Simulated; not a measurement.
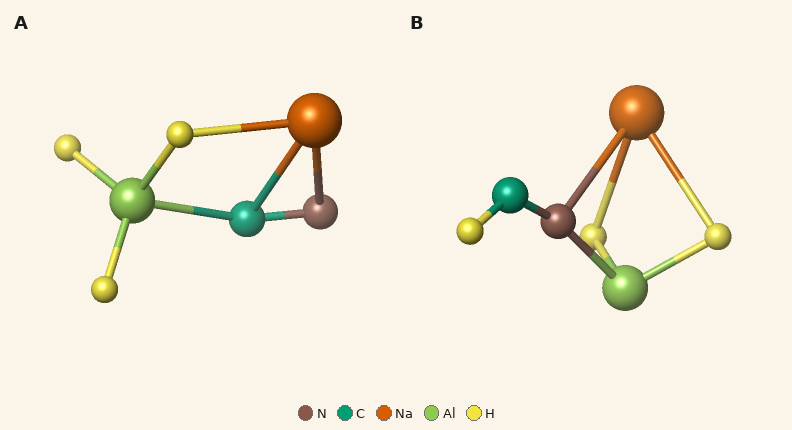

2 stationary structures of one formula. Geometries: PBE0-D4/def2-TZVP. Electronic energies: PBE0-D4/def2-TZVPP, without zero-point energy. No frequency run is at hand to confirm each as a minimum. Each is one conformer, not always the lowest.

### Rank them by energy, lowest first.

A is lowest (Cs); B lies 55.0 kcal/mol above it (Cs).

Give E(B) − E(A) in kcal/mol at these levels too: B3LYP-D4/def2-TZVPP; PBE0-D4/def2-TZVP; ωB97M-V/def2-TZVPP; RHF-CCSD(T) (frozen core)/def2-TZVPP; PBE0-D4/def2-TZVPP; PBE-D4/def2-TZVPP; r2SCAN-D4/def2-TZVPP.

```json
{"level": "B3LYP-D4/def2-TZVPP", "E(B) − E(A) (kcal/mol)": "+55.3"}
{"level": "PBE0-D4/def2-TZVP", "E(B) − E(A) (kcal/mol)": "+55.1"}
{"level": "ωB97M-V/def2-TZVPP", "E(B) − E(A) (kcal/mol)": "+66.7"}
{"level": "RHF-CCSD(T) (frozen core)/def2-TZVPP", "E(B) − E(A) (kcal/mol)": "+59.6"}
{"level": "PBE0-D4/def2-TZVPP", "E(B) − E(A) (kcal/mol)": "+55.0"}
{"level": "PBE-D4/def2-TZVPP", "E(B) − E(A) (kcal/mol)": "+44.8"}
{"level": "r2SCAN-D4/def2-TZVPP", "E(B) − E(A) (kcal/mol)": "+52.2"}
```

Run times: 14 timed runs behind this (inputs of 7 atoms) needed 1.8 to 38 s of wall time each (median 3.7 s), on 2 threads of Arm Neoverse V2. For example: PBE-D4/def2-TZVPP (2 runs), 1.8 to 1.9 s each; CCSD(T)/def2-TZVPP (2 runs), 33 to 38 s each. Each time covers all that its run computed. The hosts were shared with other jobs. The program was a development build.
